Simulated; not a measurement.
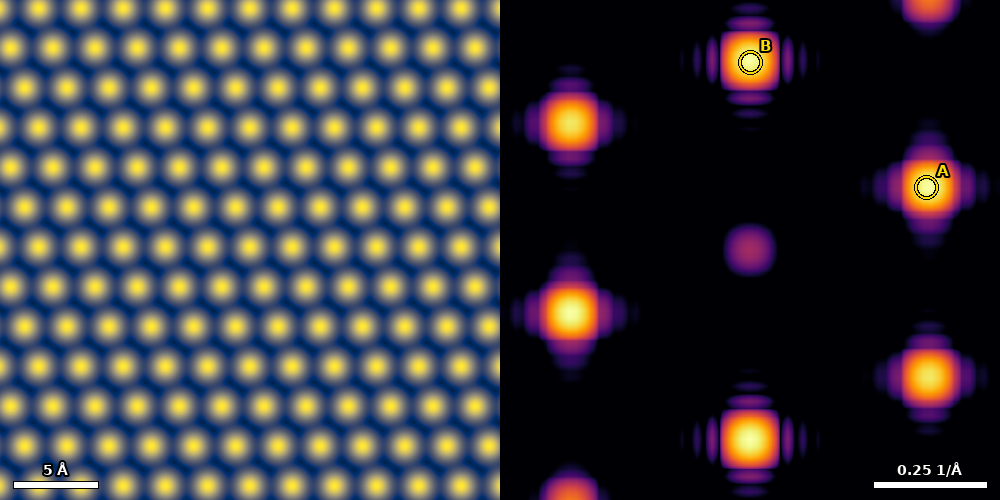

Z-contrast image of Au (Fm-3m, No. 225) along [110]. Simulated incoherent Z contrast: every atom adds Z^1.7 spread by a probe of 1.27 Å full width; channelling and multiple scattering are left out. The display is stretched by a gamma of 0.65; percentages refer to the linear signal. Structure used: the input geometry of a calculation.

The right panel is the modulus of the image's Fourier transform on a logarithmic scale.

a = 4.138 Å, b = 4.138 Å, c = 4.138 Å, α = 90.00°, β = 90.00°, γ = 90.00°

Question: Index the marked spots and give their plane spacings (the zone axis points at the viewer; indices equivalent by symmetry, or all signs reversed, are as good).

Answer: A: (1 -1 1), d = 2.39 Å; B: (1 -1 -1), d = 2.39 Å. A and B enclose 71°, and every spot obeys the zone law hu + kv + lw = 0 for [110].

Timing: the HSE06 single point behind this needed 75 s (wall time) on 4 threads (processor not recorded). The program was a development build.
